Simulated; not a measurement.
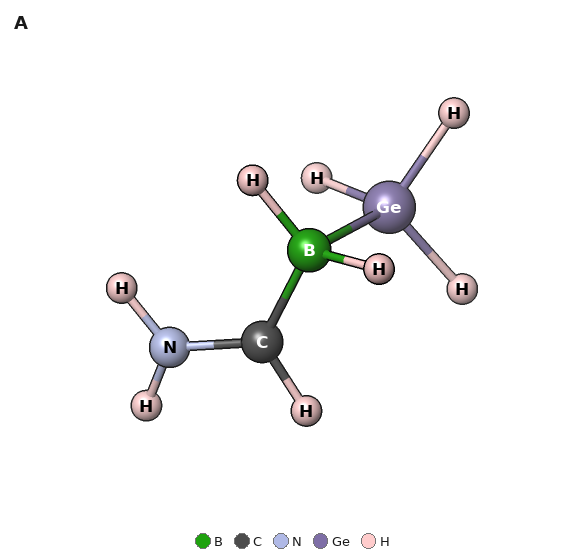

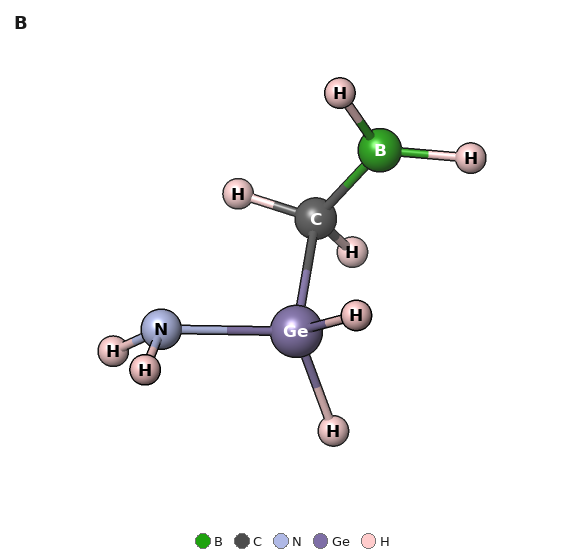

2 stationary structures of one formula. Geometries: PBE0-D4/def2-TZVP. Electronic energies: CCSD(T)/CBS (MP2 limit from def2-TZVPP and def2-QZVPP plus CCSD(T) − MP2), without zero-point energy. No frequency run is at hand to confirm each as a minimum. Each is one conformer, not always the lowest.

### Rank them by energy, lowest first.

B is lowest; A lies 0.774 eV above it.

Give E(B) − E(A) in eV at these levels too: PBE-D4/def2-TZVPP; B3LYP-D4/def2-TZVPP; B2PLYP (frozen core)/def2-TZVPP; CCSD(T)/CBS (MP2 limit from def2-TZVPP and def2-QZVPP plus CCSD(T) − MP2); ωB97M-V/def2-TZVPP; RHF-MP2 (frozen core)/def2-QZVPP; PBE0-D4/def2-TZVP; r2SCAN-D4/def2-TZVPP.

```tsv
level	E(B) − E(A) (eV)
PBE-D4/def2-TZVPP	−0.280
B3LYP-D4/def2-TZVPP	−0.509
B2PLYP (frozen core)/def2-TZVPP	−0.656
CCSD(T)/CBS (MP2 limit from def2-TZVPP and def2-QZVPP plus CCSD(T) − MP2)	−0.774
ωB97M-V/def2-TZVPP	−0.661
RHF-MP2 (frozen core)/def2-QZVPP	−0.862
PBE0-D4/def2-TZVP	−0.466
r2SCAN-D4/def2-TZVPP	−0.452
```

Time and hardware: 14 of the runs behind this (inputs of 12 atoms) took 2.4 to 30 s of wall time each (median 5.8 s), on 4 threads of Arm Neoverse V1 or Arm Neoverse V2. The hosts were shared, so the times are rough. The program was a development build.
